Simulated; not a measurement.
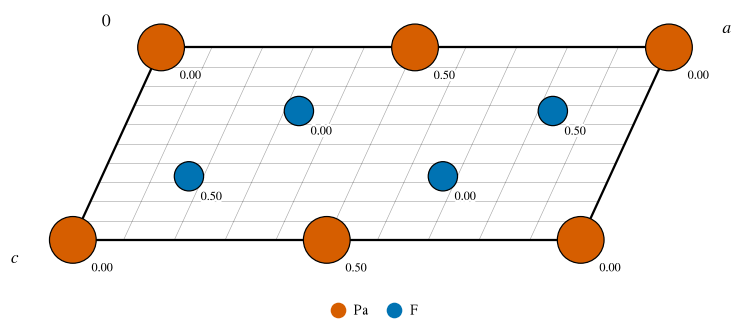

Plan of a unit cell projected along b (c down the page, a across); the numbers are heights as fractions of b, and atoms on the cell's edges are repeated. The grid marks tenths of c and a. Source: the input geometry of an electronic-structure calculation (not necessarily at equilibrium); the starting structure was generated, so it need not be a known form of this composition. The drawing is computed from the coordinates (standard cell, symmetry found to 0.002 Å).

a = 8.325 Å, b = 3.666 Å, c = 3.471 Å, α = 90.00°, β = 114.63°, γ = 90.00°.

**What does the cell contain?**

2 Pa, 4 F: PaF2, Z = 2.

**Give the fractional coordinates of all atoms, to two places.**

```json
{"atom": "Pa", "x": "0.00", "y": "0.00", "z": "0.00"}
{"atom": "F", "x": "0.83", "y": "0.50", "z": "0.33"}
{"atom": "F", "x": "0.67", "y": "0.00", "z": "0.67"}
{"atom": "Pa", "x": "0.50", "y": "0.50", "z": "0.00"}
{"atom": "F", "x": "0.33", "y": "0.00", "z": "0.33"}
{"atom": "F", "x": "0.17", "y": "0.50", "z": "0.67"}
```

The PBE+U fixed-volume relaxation behind this (3 atoms in its input) was stopped at its time limit after 14 min of wall time on 2 threads (processor not recorded). The program was a development build.
